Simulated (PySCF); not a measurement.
**U-r2SCAN/ccECP-cc-pVDZ (core potential) run of PH (SMILES [PH])**

Aim: the energy change on altering one bond length of PH at U-r2SCAN/ccECP-cc-pVDZ (core potential), from 2 runs. 

Program for the calculation: PySCF 2.14.0.

6 further runs of the same task are left out: 6 set aside as unsound or not needed.

## Step 1: Starting point

PH has 2 atoms, charge 0, and is taken as a triplet. SMILES: `[PH]`. The shape is that of a GFN2-xTB optimisation.

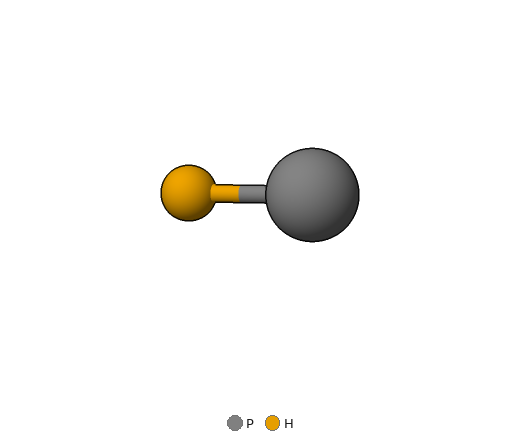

Viewed from a chosen angle; phosphorus grey, hydrogen amber.

## Step 2: A single-point energy at U-r2SCAN/ccECP-cc-pVDZ (core potential)

The input, run.py:

```python
from pyscf import gto, dft

mol = gto.M(
    atom='''
P      0.000000     0.000000     0.000000
H      0.000000     0.000000     2.643859
''',
    basis='ccecp-cc-pvdz',
    spin=2,
    ecp={'P': 'ccecp', 'H': 'ccecp'},
    unit='bohr',
    verbose=3,
    max_memory=1860,
)

myscf = dft.UKS(mol, xc='r2scan')
myscf.grids.level = 5
myscf.conv_tol = 1e-10
myscf.kernel()
if not myscf.converged:
    myscf = myscf.newton().run(myscf.mo_coeff, myscf.mo_occ)

e_tot = myscf.e_tot
print('E(%s) = %.9f' % ('R2SCAN', e_tot))
```

Launch:

```bash
$ OMP_NUM_THREADS=1 python run.py
```

Output:

```text
converged SCF energy = -7.06500835809212  <S^2> = 2.0100119  2S+1 = 3.0066672
E(R2SCAN) = -7.065008358
```

Wall time 2.6 s (1 thread of Arm Neoverse V1, shared host); peak memory 0.19 GiB.

## Step 3: The distorted shape, same level

The input, calc.py:

```python
from pyscf import gto, dft

mol = gto.M(
    atom='''
P      0.000000     0.000000    -4.758954
H      0.000000     0.000000     2.643859
''',
    max_memory=1860,
    basis='ccecp-cc-pvdz',
    ecp='ccecp',
    unit='bohr',
    spin=2,
    verbose=4,
)

myscf = dft.UKS(mol)
myscf.xc = 'r2scan'
myscf.grids.level = 5
myscf.conv_tol = 1e-10
myscf.kernel()
if not myscf.converged:
    myscf = myscf.newton().run(myscf.mo_coeff, myscf.mo_occ)

energy = myscf.e_tot
print('Final energy', energy)
```

Launch:

```bash
$ OMP_NUM_THREADS=1 python calc.py
```

Output:

```text
PySCF version 2.14.0

[INPUT] num. atoms = 2
[INPUT] num. electrons = 6
[INPUT] charge = 0
[INPUT] spin (= nelec alpha-beta = 2S) = 2
[INPUT] symmetry False subgroup None
[INPUT] Mole.unit = bohr
[INPUT] Symbol           X                Y                Z      unit          X                Y                Z       unit  Magmom
[INPUT]  1 P      0.000000000000   0.000000000000  -2.518330004617 AA    0.000000000000   0.000000000000  -4.758954000000 Bohr   0.0
[INPUT]  2 H      0.000000000000   0.000000000000   1.399069931686 AA    0.000000000000   0.000000000000   2.643859000000 Bohr   0.0

nuclear repulsion = 0.675418925211268
number of shells = 8
number of NR pGTOs = 61
number of NR cGTOs = 18
basis = ccecp-cc-pvdz
ecp = ccecp

[... 37 lines left out ...]
WARN: HOMO -0.196029298302228 >= LUMO -0.196029298302229
[... 110 lines left out ...]
converged SCF energy = -6.95881938116086  <S^2> = 2.988745  2S+1 = 3.5993027
Final energy -6.958819381160857
```

Run time: 6.6 s. Hardware: 1 thread of Arm Neoverse V1, shared host; peak memory 0.19 GiB.

## Step 4: Summary of results

At U-r2SCAN/ccECP-cc-pVDZ (core potential):

```
                                                         quantity        value
                                        first shape: total energy  -7.06501 Eh
                                       first shape: dipole moment       0.75 D
                  first shape: HOMO energy (highest over α and β)     -6.54 eV
                   first shape: LUMO energy (lowest over α and β)     -3.26 eV
                                                first shape: ⟨S²⟩        2.010
                                    distorted shape: total energy  -6.95882 Eh
                                   distorted shape: dipole moment       0.02 D
              distorted shape: HOMO energy (highest over α and β)     -6.73 eV
               distorted shape: LUMO energy (lowest over α and β)     -3.24 eV
                                            distorted shape: ⟨S²⟩        2.989
energy change with the P1–H2 bond stretched from 1.399 to 3.917 Å     2.890 eV
```

**Reading.** With the P1–H2 bond stretched from 1.399 to 3.917 Å the energy rises by 2.89 eV (279 kJ/mol). The first shape isn't relaxed at this level, so the change isn't measured from a minimum. ⟨S²⟩ (distorted shape) is 2.99 where a pure triplet has 2.00: the reference is spin-contaminated.
